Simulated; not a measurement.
**Molecular dynamics of WH$_{3}$Cl$_{3}$O (part 1 of 2)**

WH$_{3}$Cl$_{3}$O, computed with RKS PBE-D4/def2-SVP.

It belongs to a series of runs on one base structure; here: dynamics from the start.

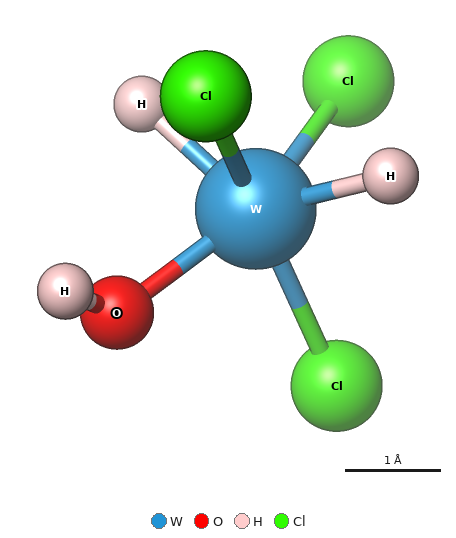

*The starting structure (ball-and-stick view, seen at a tilt). Sticks mark near contacts.*

Bond lengths as drawn: Cl–W 2.31 to 2.37 Å, H–O 0.98 Å, H–W 1.69 Å and O–W 1.90 Å.

Results in brief

| quantity | value |
| --- | --- |
| outcome | finished |
| mean temperature over the second half | 188 K |
| trajectory | 166 steps, 83 fs |
| ensemble | nvt_langevin |
| temperature in the input | 200.0 K |
| time step | 0.5 fs |
| potential energy (last step) | −41463.4477 eV |
| mean-field energy (last step) | −41463.1567 eV |
| largest force (length of the vector) (last step) | 1.875 eV/Å |
| hardware | 4 threads of Intel Xeon @ 2.50GHz (Skylake/Cascade Lake), 12 GiB of memory available, shared host |
| wall time | 4.9 min (CPU time 18 min) |
| peak memory | 0.21 GiB |

So short a trajectory is not equilibrated. The logged temperature at the start can lie below the typed one, since it is counted over all degrees of freedom.

Input file
```yaml
crystal:
  periodic: [false, false, false]
  atoms:
    - { symbol: W, position_ang: [0.097161, 0.045252, 0.007194] }
    - { symbol: O, position_ang: [0.112804, -0.50633, 1.829773] }
    - { symbol: H, position_ang: [-0.7074, -0.542305, 2.361582] }
    - { symbol: Cl, position_ang: [2.325764, 0.579173, 0.265303] }
    - { symbol: H, position_ang: [-0.346367, 1.554488, -0.62001] }
    - { symbol: Cl, position_ang: [-2.189876, 0.463847, 0.460762] }
    - { symbol: H, position_ang: [-0.685478, -1.427528, -0.265056] }
    - { symbol: Cl, position_ang: [0.48389, -0.447998, -2.212448] }
basis:
  gaussian: { orbitals: def2-SVP }
hamiltonian:
  xc: pbe
  dispersion: d4
md:
  timestep: 0.5
  n_steps: 166
  ensemble: nvt_langevin
  temperature: 200.0
  initial_velocities: maxwell_boltzmann
  seed: 31585
  friction: 0.01
```

Run as:
```bash
dft run input.yaml --threads 4 --pin off --max-ram 5120MiB --backend cpu --events-out ev --progress --plain --runs-dir out
```

Output
```
Engine: dft, x86_64-unknown-linux-gnu
Functional definition: PBE
  parameter kappa = 0.804
  parameter beta = 0.06672455060314922
  exchange = pbe_x(kappa = kappa, mu = beta*pi^2/3)
  correlation = pbe_c(beta = beta)
1209 factors; their error is unknown
mean field evaluation 1: about -41456.8348 eV, gradient 5.8e1 eV
mean field evaluation 2: about -41285.4101 eV, gradient 2.3e2 eV
mean field evaluation 4: about -41459.6693 eV, gradient 3.9e1 eV
mean field evaluation 8: about -41463.4214 eV, gradient 6.9e-1 eV
mean field evaluation 16: about -41463.3512 eV, gradient 7.2e-3 eV
mean field -41463.35121980 eV, -1523.7500524588 hartree, gradient 1.7e-5 eV, S^2 0.000000; 0 other end points of the search recorded, 0 dependent functions left out
the calculation of the forces begins
reference -41463.35128441 eV, -1523.7500548332 hartree; 38, 38 occupied and 77, 77 virtual orbitals, 1209 factors
md step     0: t =     0.00 fs  T =   175.0 K  F+E_penalty+E_count = -41463.64261186 eV  E_kin = 0.180964 eV  (33 SCF iters)
these checks for a lower state are left out or cut short: starts, cluster_reference, orbital_swaps, neighbouring_geometries, increment
1209 factors; their error is unknown
mean field -41463.35027027 eV, -1523.7500175642 hartree, gradient 1.7e-5 eV, S^2 0.000000; 0 other end points of the search recorded, 0 dependent functions left out
the calculation of the forces begins
reference -41463.35033491 eV, -1523.7500199395 hartree; 38, 38 occupied and 77, 77 virtual orbitals, 1209 factors
md step     1: t =     0.50 fs  T =   170.8 K  F+E_penalty+E_count = -41463.64164913 eV  E_kin = 0.176648 eV  (36 SCF iters, 9 dispersion substeps)
[... from here on the SCF iterations and repeated set-up lines of each step are left out, up to the last step ...]
md step     2: t =     1.00 fs  T =   161.5 K  F+E_penalty+E_count = -41463.63910989 eV  E_kin = 0.166955 eV  (35 SCF iters, 9 dispersion substeps)
md step     3: t =     1.50 fs  T =   158.2 K  F+E_penalty+E_count = -41463.63591472 eV  E_kin = 0.163639 eV  (34 SCF iters, 9 dispersion substeps)
md step     4: t =     2.00 fs  T =   150.0 K  F+E_penalty+E_count = -41463.63251510 eV  E_kin = 0.155066 eV  (34 SCF iters, 9 dispersion substeps)
md step     5: t =     2.50 fs  T =   137.1 K  F+E_penalty+E_count = -41463.62910437 eV  E_kin = 0.141752 eV  (34 SCF iters, 9 dispersion substeps)
md step     6: t =     3.00 fs  T =   138.2 K  F+E_penalty+E_count = -41463.62549707 eV  E_kin = 0.142903 eV  (35 SCF iters, 9 dispersion substeps)
md step     7: t =     3.50 fs  T =   136.8 K  F+E_penalty+E_count = -41463.62145854 eV  E_kin = 0.141421 eV  (36 SCF iters, 9 dispersion substeps)
md step     8: t =     4.00 fs  T =   138.6 K  F+E_penalty+E_count = -41463.61703061 eV  E_kin = 0.143282 eV  (35 SCF iters, 9 dispersion substeps)
md step     9: t =     4.50 fs  T =   138.5 K  F+E_penalty+E_count = -41463.61190524 eV  E_kin = 0.143182 eV  (36 SCF iters, 9 dispersion substeps)
md step    10: t =     5.00 fs  T =   119.2 K  F+E_penalty+E_count = -41463.60604406 eV  E_kin = 0.123281 eV  (36 SCF iters, 9 dispersion substeps)
md step    11: t =     5.50 fs  T =   124.7 K  F+E_penalty+E_count = -41463.59948073 eV  E_kin = 0.128965 eV  (36 SCF iters, 9 dispersion substeps)
md step    12: t =     6.00 fs  T =   119.6 K  F+E_penalty+E_count = -41463.59253096 eV  E_kin = 0.123689 eV  (36 SCF iters, 9 dispersion substeps)
md step    13: t =     6.50 fs  T =   107.1 K  F+E_penalty+E_count = -41463.58603708 eV  E_kin = 0.110732 eV  (36 SCF iters, 9 dispersion substeps)
md step    14: t =     7.00 fs  T =   102.0 K  F+E_penalty+E_count = -41463.58048799 eV  E_kin = 0.105524 eV  (36 SCF iters, 9 dispersion substeps)
md step    15: t =     7.50 fs  T =    89.0 K  F+E_penalty+E_count = -41463.57643881 eV  E_kin = 0.092030 eV  (36 SCF iters, 9 dispersion substeps)
md step    16: t =     8.00 fs  T =    85.7 K  F+E_penalty+E_count = -41463.57356620 eV  E_kin = 0.088667 eV  (36 SCF iters, 9 dispersion substeps)
md step    17: t =     8.50 fs  T =    87.5 K  F+E_penalty+E_count = -41463.57065610 eV  E_kin = 0.090496 eV  (36 SCF iters, 9 dispersion substeps)
md step    18: t =     9.00 fs  T =    80.5 K  F+E_penalty+E_count = -41463.56769975 eV  E_kin = 0.083288 eV  (35 SCF iters, 9 dispersion substeps)
md step    19: t =     9.50 fs  T =    82.6 K  F+E_penalty+E_count = -41463.56517661 eV  E_kin = 0.085395 eV  (35 SCF iters, 9 dispersion substeps)
md step    20: t =    10.00 fs  T =    82.0 K  F+E_penalty+E_count = -41463.56282897 eV  E_kin = 0.084767 eV  (35 SCF iters, 9 dispersion substeps)
md step    21: t =    10.50 fs  T =    73.9 K  F+E_penalty+E_count = -41463.56072472 eV  E_kin = 0.076459 eV  (36 SCF iters, 9 dispersion substeps)
md step    22: t =    11.00 fs  T =    67.1 K  F+E_penalty+E_count = -41463.55933401 eV  E_kin = 0.069416 eV  (35 SCF iters, 9 dispersion substeps)
md step    23: t =    11.50 fs  T =    71.7 K  F+E_penalty+E_count = -41463.55934607 eV  E_kin = 0.074122 eV  (35 SCF iters, 9 dispersion substeps)
md step    24: t =    12.00 fs  T =    71.3 K  F+E_penalty+E_count = -41463.56038279 eV  E_kin = 0.073750 eV  (36 SCF iters, 9 dispersion substeps)
md step    25: t =    12.50 fs  T =    72.8 K  F+E_penalty+E_count = -41463.56233708 eV  E_kin = 0.075248 eV  (36 SCF iters, 9 dispersion substeps)
md step    26: t =    13.00 fs  T =    69.4 K  F+E_penalty+E_count = -41463.56496772 eV  E_kin = 0.071749 eV  (36 SCF iters, 9 dispersion substeps)
md step    27: t =    13.50 fs  T =    64.5 K  F+E_penalty+E_count = -41463.56757412 eV  E_kin = 0.066690 eV  (36 SCF iters, 9 dispersion substeps)
md step    28: t =    14.00 fs  T =    68.3 K  F+E_penalty+E_count = -41463.57012731 eV  E_kin = 0.070610 eV  (36 SCF iters, 9 dispersion substeps)
md step    29: t =    14.50 fs  T =    74.6 K  F+E_penalty+E_count = -41463.57210904 eV  E_kin = 0.077133 eV  (36 SCF iters, 9 dispersion substeps)
md step    30: t =    15.00 fs  T =    84.2 K  F+E_penalty+E_count = -41463.57307082 eV  E_kin = 0.087092 eV  (36 SCF iters, 9 dispersion substeps)
md step    31: t =    15.50 fs  T =    94.2 K  F+E_penalty+E_count = -41463.57359559 eV  E_kin = 0.097366 eV  (36 SCF iters, 9 dispersion substeps)
md step    32: t =    16.00 fs  T =    88.6 K  F+E_penalty+E_count = -41463.57413065 eV  E_kin = 0.091669 eV  (36 SCF iters, 9 dispersion substeps)
md step    33: t =    16.50 fs  T =    89.6 K  F+E_penalty+E_count = -41463.57444413 eV  E_kin = 0.092703 eV  (36 SCF iters, 9 dispersion substeps)
md step    34: t =    17.00 fs  T =    87.3 K  F+E_penalty+E_count = -41463.57507830 eV  E_kin = 0.090304 eV  (34 SCF iters, 9 dispersion substeps)
md step    35: t =    17.50 fs  T =    83.9 K  F+E_penalty+E_count = -41463.57629164 eV  E_kin = 0.086752 eV  (36 SCF iters, 9 dispersion substeps)
md step    36: t =    18.00 fs  T =    88.6 K  F+E_penalty+E_count = -41463.57821082 eV  E_kin = 0.091614 eV  (36 SCF iters, 9 dispersion substeps)
md step    37: t =    18.50 fs  T =    98.3 K  F+E_penalty+E_count = -41463.58081317 eV  E_kin = 0.101655 eV  (36 SCF iters, 9 dispersion substeps)
md step    38: t =    19.00 fs  T =   104.8 K  F+E_penalty+E_count = -41463.58350294 eV  E_kin = 0.108375 eV  (35 SCF iters, 9 dispersion substeps)
md step    39: t =    19.50 fs  T =   117.3 K  F+E_penalty+E_count = -41463.58596159 eV  E_kin = 0.121256 eV  (35 SCF iters, 9 dispersion substeps)
md step    40: t =    20.00 fs  T =   126.2 K  F+E_penalty+E_count = -41463.58774591 eV  E_kin = 0.130506 eV  (35 SCF iters, 9 dispersion substeps)
md step    41: t =    20.50 fs  T =   134.0 K  F+E_penalty+E_count = -41463.58837441 eV  E_kin = 0.138530 eV  (35 SCF iters, 9 dispersion substeps)
md step    42: t =    21.00 fs  T =   137.1 K  F+E_penalty+E_count = -41463.58751576 eV  E_kin = 0.141744 eV  (35 SCF iters, 9 dispersion substeps)
md step    43: t =    21.50 fs  T =   131.8 K  F+E_penalty+E_count = -41463.58565402 eV  E_kin = 0.136250 eV  (35 SCF iters, 9 dispersion substeps)
md step    44: t =    22.00 fs  T =   131.9 K  F+E_penalty+E_count = -41463.58351141 eV  E_kin = 0.136373 eV  (35 SCF iters, 9 dispersion substeps)
md step    45: t =    22.50 fs  T =   142.2 K  F+E_penalty+E_count = -41463.58108380 eV  E_kin = 0.146997 eV  (36 SCF iters, 9 dispersion substeps)
md step    46: t =    23.00 fs  T =   139.7 K  F+E_penalty+E_count = -41463.57768357 eV  E_kin = 0.144428 eV  (35 SCF iters, 9 dispersion substeps)
md step    47: t =    23.50 fs  T =   139.3 K  F+E_penalty+E_count = -41463.57337339 eV  E_kin = 0.144015 eV  (36 SCF iters, 9 dispersion substeps)
md step    48: t =    24.00 fs  T =   133.6 K  F+E_penalty+E_count = -41463.56821660 eV  E_kin = 0.138132 eV  (36 SCF iters, 9 dispersion substeps)
md step    49: t =    24.50 fs  T =   127.8 K  F+E_penalty+E_count = -41463.56211491 eV  E_kin = 0.132192 eV  (36 SCF iters, 9 dispersion substeps)
md step    50: t =    25.00 fs  T =   131.7 K  F+E_penalty+E_count = -41463.55515078 eV  E_kin = 0.136202 eV  (35 SCF iters, 9 dispersion substeps)
md step    51: t =    25.50 fs  T =   134.6 K  F+E_penalty+E_count = -41463.54771057 eV  E_kin = 0.139153 eV  (36 SCF iters, 9 dispersion substeps)
md step    52: t =    26.00 fs  T =   132.1 K  F+E_penalty+E_count = -41463.53950226 eV  E_kin = 0.136601 eV  (35 SCF iters, 9 dispersion substeps)
md step    53: t =    26.50 fs  T =   128.7 K  F+E_penalty+E_count = -41463.53138976 eV  E_kin = 0.133089 eV  (35 SCF iters, 9 dispersion substeps)
md step    54: t =    27.00 fs  T =   121.1 K  F+E_penalty+E_count = -41463.52473927 eV  E_kin = 0.125267 eV  (36 SCF iters, 9 dispersion substeps)
md step    55: t =    27.50 fs  T =   111.7 K  F+E_penalty+E_count = -41463.51971188 eV  E_kin = 0.115545 eV  (36 SCF iters, 9 dispersion substeps)
md step    56: t =    28.00 fs  T =   115.3 K  F+E_penalty+E_count = -41463.51616791 eV  E_kin = 0.119226 eV  (36 SCF iters, 9 dispersion substeps)
md step    57: t =    28.50 fs  T =   109.7 K  F+E_penalty+E_count = -41463.51353689 eV  E_kin = 0.113466 eV  (36 SCF iters, 9 dispersion substeps)
md step    58: t =    29.00 fs  T =   109.5 K  F+E_penalty+E_count = -41463.51135566 eV  E_kin = 0.113183 eV  (33 SCF iters, 9 dispersion substeps)
md step    59: t =    29.50 fs  T =   105.1 K  F+E_penalty+E_count = -41463.50963565 eV  E_kin = 0.108662 eV  (36 SCF iters, 9 dispersion substeps)
md step    60: t =    30.00 fs  T =   112.8 K  F+E_penalty+E_count = -41463.50844998 eV  E_kin = 0.116608 eV  (36 SCF iters, 9 dispersion substeps)
md step    61: t =    30.50 fs  T =   112.4 K  F+E_penalty+E_count = -41463.50765627 eV  E_kin = 0.116240 eV  (36 SCF iters, 9 dispersion substeps)
md step    62: t =    31.00 fs  T =   103.4 K  F+E_penalty+E_count = -41463.50698852 eV  E_kin = 0.106926 eV  (36 SCF iters, 9 dispersion substeps)
md step    63: t =    31.50 fs  T =   100.3 K  F+E_penalty+E_count = -41463.50645043 eV  E_kin = 0.103725 eV  (35 SCF iters, 9 dispersion substeps)
md step    64: t =    32.00 fs  T =    91.4 K  F+E_penalty+E_count = -41463.50587193 eV  E_kin = 0.094521 eV  (36 SCF iters, 9 dispersion substeps)
md step    65: t =    32.50 fs  T =    83.6 K  F+E_penalty+E_count = -41463.50532044 eV  E_kin = 0.086482 eV  (36 SCF iters, 9 dispersion substeps)
md step    66: t =    33.00 fs  T =    76.5 K  F+E_penalty+E_count = -41463.50488513 eV  E_kin = 0.079075 eV  (36 SCF iters, 9 dispersion substeps)
md step    67: t =    33.50 fs  T =    81.2 K  F+E_penalty+E_count = -41463.50442090 eV  E_kin = 0.084017 eV  (36 SCF iters, 9 dispersion substeps)
md step    68: t =    34.00 fs  T =    88.3 K  F+E_penalty+E_count = -41463.50450560 eV  E_kin = 0.091357 eV  (36 SCF iters, 9 dispersion substeps)
md step    69: t =    34.50 fs  T =    90.5 K  F+E_penalty+E_count = -41463.50624230 eV  E_kin = 0.093553 eV  (36 SCF iters, 9 dispersion substeps)
md step    70: t =    35.00 fs  T =    81.6 K  F+E_penalty+E_count = -41463.51044937 eV  E_kin = 0.084421 eV  (35 SCF iters, 9 dispersion substeps)
md step    71: t =    35.50 fs  T =    96.7 K  F+E_penalty+E_count = -41463.51707354 eV  E_kin = 0.099992 eV  (34 SCF iters, 9 dispersion substeps)
md step    72: t =    36.00 fs  T =   106.9 K  F+E_penalty+E_count = -41463.52546482 eV  E_kin = 0.110553 eV  (35 SCF iters, 9 dispersion substeps)
md step    73: t =    36.50 fs  T =   118.3 K  F+E_penalty+E_count = -41463.53549591 eV  E_kin = 0.122288 eV  (35 SCF iters, 9 dispersion substeps)
md step    74: t =    37.00 fs  T =   122.9 K  F+E_penalty+E_count = -41463.54607677 eV  E_kin = 0.127087 eV  (35 SCF iters, 9 dispersion substeps)
md step    75: t =    37.50 fs  T =   143.0 K  F+E_penalty+E_count = -41463.55624920 eV  E_kin = 0.147866 eV  (35 SCF iters, 9 dispersion substeps)
md step    76: t =    38.00 fs  T =   151.6 K  F+E_penalty+E_count = -41463.56576329 eV  E_kin = 0.156814 eV  (35 SCF iters, 9 dispersion substeps)
md step    77: t =    38.50 fs  T =   163.5 K  F+E_penalty+E_count = -41463.57405505 eV  E_kin = 0.169066 eV  (33 SCF iters, 9 dispersion substeps)
md step    78: t =    39.00 fs  T =   181.5 K  F+E_penalty+E_count = -41463.58093861 eV  E_kin = 0.187683 eV  (35 SCF iters, 9 dispersion substeps)
md step    79: t =    39.50 fs  T =   202.5 K  F+E_penalty+E_count = -41463.58637602 eV  E_kin = 0.209353 eV  (33 SCF iters, 9 dispersion substeps)
md step    80: t =    40.00 fs  T =   206.0 K  F+E_penalty+E_count = -41463.58999848 eV  E_kin = 0.212984 eV  (35 SCF iters, 9 dispersion substeps)
md step    81: t =    40.50 fs  T =   212.9 K  F+E_penalty+E_count = -41463.59155918 eV  E_kin = 0.220174 eV  (35 SCF iters, 9 dispersion substeps)
md step    82: t =    41.00 fs  T =   204.4 K  F+E_penalty+E_count = -41463.59164409 eV  E_kin = 0.211323 eV  (35 SCF iters, 9 dispersion substeps)
md step    83: t =    41.50 fs  T =   206.0 K  F+E_penalty+E_count = -41463.59053970 eV  E_kin = 0.212976 eV  (35 SCF iters, 9 dispersion substeps)
md step    84: t =    42.00 fs  T =   207.1 K  F+E_penalty+E_count = -41463.58869847 eV  E_kin = 0.214172 eV  (34 SCF iters, 9 dispersion substeps)
md step    85: t =    42.50 fs  T =   222.7 K  F+E_penalty+E_count = -41463.58632069 eV  E_kin = 0.230332 eV  (34 SCF iters, 9 dispersion substeps)
md step    86: t =    43.00 fs  T =   225.2 K  F+E_penalty+E_count = -41463.58368359 eV  E_kin = 0.232920 eV  (34 SCF iters, 9 dispersion substeps)
md step    87: t =    43.50 fs  T =   216.8 K  F+E_penalty+E_count = -41463.58169756 eV  E_kin = 0.224189 eV  (33 SCF iters, 9 dispersion substeps)
md step    88: t =    44.00 fs  T =   213.0 K  F+E_penalty+E_count = -41463.58022747 eV  E_kin = 0.220214 eV  (34 SCF iters, 9 dispersion substeps)
md step    89: t =    44.50 fs  T =   215.6 K  F+E_penalty+E_count = -41463.57891783 eV  E_kin = 0.222901 eV  (35 SCF iters, 9 dispersion substeps)
md step    90: t =    45.00 fs  T =   228.9 K  F+E_penalty+E_count = -41463.57824346 eV  E_kin = 0.236724 eV  (36 SCF iters, 9 dispersion substeps)
md step    91: t =    45.50 fs  T =   227.4 K  F+E_penalty+E_count = -41463.57819393 eV  E_kin = 0.235174 eV  (36 SCF iters, 9 dispersion substeps)
md step    92: t =    46.00 fs  T =   228.3 K  F+E_penalty+E_count = -41463.57779909 eV  E_kin = 0.236105 eV  (35 SCF iters, 9 dispersion substeps)
md step    93: t =    46.50 fs  T =   240.4 K  F+E_penalty+E_count = -41463.57646607 eV  E_kin = 0.248634 eV  (36 SCF iters, 9 dispersion substeps)
md step    94: t =    47.00 fs  T =   237.4 K  F+E_penalty+E_count = -41463.57387208 eV  E_kin = 0.245534 eV  (36 SCF iters, 9 dispersion substeps)
md step    95: t =    47.50 fs  T =   211.3 K  F+E_penalty+E_count = -41463.57027899 eV  E_kin = 0.218494 eV  (36 SCF iters, 9 dispersion substeps)
md step    96: t =    48.00 fs  T =   191.7 K  F+E_penalty+E_count = -41463.56570192 eV  E_kin = 0.198258 eV  (35 SCF iters, 9 dispersion substeps)
md step    97: t =    48.50 fs  T =   198.9 K  F+E_penalty+E_count = -41463.55972258 eV  E_kin = 0.205716 eV  (36 SCF iters, 9 dispersion substeps)
md step    98: t =    49.00 fs  T =   190.4 K  F+E_penalty+E_count = -41463.55300168 eV  E_kin = 0.196888 eV  (36 SCF iters, 9 dispersion substeps)
md step    99: t =    49.50 fs  T =   182.9 K  F+E_penalty+E_count = -41463.54679101 eV  E_kin = 0.189123 eV  (36 SCF iters, 9 dispersion substeps)
md step   100: t =    50.00 fs  T =   183.3 K  F+E_penalty+E_count = -41463.54154251 eV  E_kin = 0.189592 eV  (36 SCF iters, 9 dispersion substeps)
md step   101: t =    50.50 fs  T =   185.9 K  F+E_penalty+E_count = -41463.53750085 eV  E_kin = 0.192254 eV  (35 SCF iters, 9 dispersion substeps)
md step   102: t =    51.00 fs  T =   184.8 K  F+E_penalty+E_count = -41463.53503298 eV  E_kin = 0.191115 eV  (35 SCF iters, 9 dispersion substeps)
md step   103: t =    51.50 fs  T =   200.3 K  F+E_penalty+E_count = -41463.53363098 eV  E_kin = 0.207087 eV  (35 SCF iters, 9 dispersion substeps)
md step   104: t =    52.00 fs  T =   204.3 K  F+E_penalty+E_count = -41463.53248012 eV  E_kin = 0.211284 eV  (35 SCF iters, 9 dispersion substeps)
md step   105: t =    52.50 fs  T =   204.3 K  F+E_penalty+E_count = -41463.53169098 eV  E_kin = 0.211254 eV  (35 SCF iters, 9 dispersion substeps)
md step   106: t =    53.00 fs  T =   206.2 K  F+E_penalty+E_count = -41463.53267572 eV  E_kin = 0.213250 eV  (35 SCF iters, 9 dispersion substeps)
md step   107: t =    53.50 fs  T =   207.4 K  F+E_penalty+E_count = -41463.53599223 eV  E_kin = 0.214442 eV  (35 SCF iters, 9 dispersion substeps)
md step   108: t =    54.00 fs  T =   199.9 K  F+E_penalty+E_count = -41463.54024596 eV  E_kin = 0.206670 eV  (35 SCF iters, 9 dispersion substeps)
md step   109: t =    54.50 fs  T =   204.8 K  F+E_penalty+E_count = -41463.54449157 eV  E_kin = 0.211768 eV  (35 SCF iters, 9 dispersion substeps)
md step   110: t =    55.00 fs  T =   222.9 K  F+E_penalty+E_count = -41463.54818591 eV  E_kin = 0.230511 eV  (35 SCF iters, 9 dispersion substeps)
md step   111: t =    55.50 fs  T =   229.9 K  F+E_penalty+E_count = -41463.54969626 eV  E_kin = 0.237748 eV  (35 SCF iters, 9 dispersion substeps)
md step   112: t =    56.00 fs  T =   238.3 K  F+E_penalty+E_count = -41463.54712929 eV  E_kin = 0.246441 eV  (35 SCF iters, 9 dispersion substeps)
md step   113: t =    56.50 fs  T =   219.1 K  F+E_penalty+E_count = -41463.54039810 eV  E_kin = 0.226576 eV  (35 SCF iters, 9 dispersion substeps)
md step   114: t =    57.00 fs  T =   217.5 K  F+E_penalty+E_count = -41463.53152704 eV  E_kin = 0.224910 eV  (35 SCF iters, 9 dispersion substeps)
md step   115: t =    57.50 fs  T =   199.9 K  F+E_penalty+E_count = -41463.52233412 eV  E_kin = 0.206731 eV  (35 SCF iters, 9 dispersion substeps)
md step   116: t =    58.00 fs  T =   183.6 K  F+E_penalty+E_count = -41463.51477742 eV  E_kin = 0.189904 eV  (35 SCF iters, 9 dispersion substeps)
md step   117: t =    58.50 fs  T =   186.2 K  F+E_penalty+E_count = -41463.50852300 eV  E_kin = 0.192516 eV  (35 SCF iters, 9 dispersion substeps)
md step   118: t =    59.00 fs  T =   189.0 K  F+E_penalty+E_count = -41463.50291649 eV  E_kin = 0.195421 eV  (35 SCF iters, 9 dispersion substeps)
md step   119: t =    59.50 fs  T =   190.6 K  F+E_penalty+E_count = -41463.49775004 eV  E_kin = 0.197145 eV  (35 SCF iters, 9 dispersion substeps)
```
